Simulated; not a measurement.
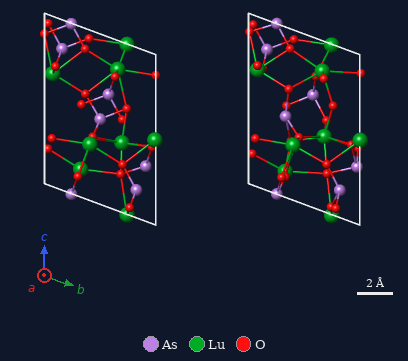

Two geometries of a defect cell of composition Lu7As6O24, drawn at one scale. One is the start of a relaxation, the other its converged end. A ball-and-stick model of the cell of the calculation (origin shifted), seen along the a axis.

Theory: DFT r2SCAN, scalar-relativistic, plane waves, PAW. Set-up: plane-wave cutoff 500 eV; k-point mesh 2 × 2 × 2; occupations gaussian; smearing width 0.02 eV; collinear spin; atoms relaxed in a fixed cell; force threshold 0.03 eV/Å; at most 40 steps.

**Which one is relaxed?**

The right one is the relaxed one. Atoms near the defect were shaken at random by about 0.05 Å in each direction, so part of the fall in energy undoes that. After 18 accepted moves (22 points after the start) the energy has fallen by 17.913 eV per cell of the calculation. The largest force component goes from 21 to 0.016 eV/Å. The line search rejected the trial steps at points 9, 16, 18 of the run. 1 step only repeated the SCF at the same geometry. The largest move is that of an As atom, 1.10 Å roughly along −b. Largest moves by element: As 1.10 Å, O 0.74 Å, Lu 0.74 Å. The cell doesn't change. Some distances before and after: As–As 3.869 → 2.405 Å, As–O 1.674 → 2.851 Å, Lu–O 3.545 → 2.424 Å, As–Lu 1.956 → 2.775 Å. New bonds form, among them: As–As (3.87 → 2.40 Å), Lu–O (3.54 → 2.42 Å). Bonds break, among them: As–O (1.67 → 2.85 Å). Among the angles between lasting bonds that change: As–O–Lu 152.4° → 106.4°, O–As–O 113.5° → 151.0°, O–Lu–O 170.6° → 137.7°. The program noted that the starting moments weren't kept.

Limits of the set-up: the periodic images lie only 7.0 Å apart, so the values are limited by the cell's size.

Timing: the r2SCAN relaxation behind this (37 atoms in its input) took 11 min of wall time on 8 threads of Intel Xeon 6975P-C (Granite Rapids). Launch command: `dft run input.yaml --threads 8 --pin off --max-ram 14336MiB --backend cpu --events-out ev --progress --plain --runs-dir out`. The host was shared with other jobs. The program was a development build.
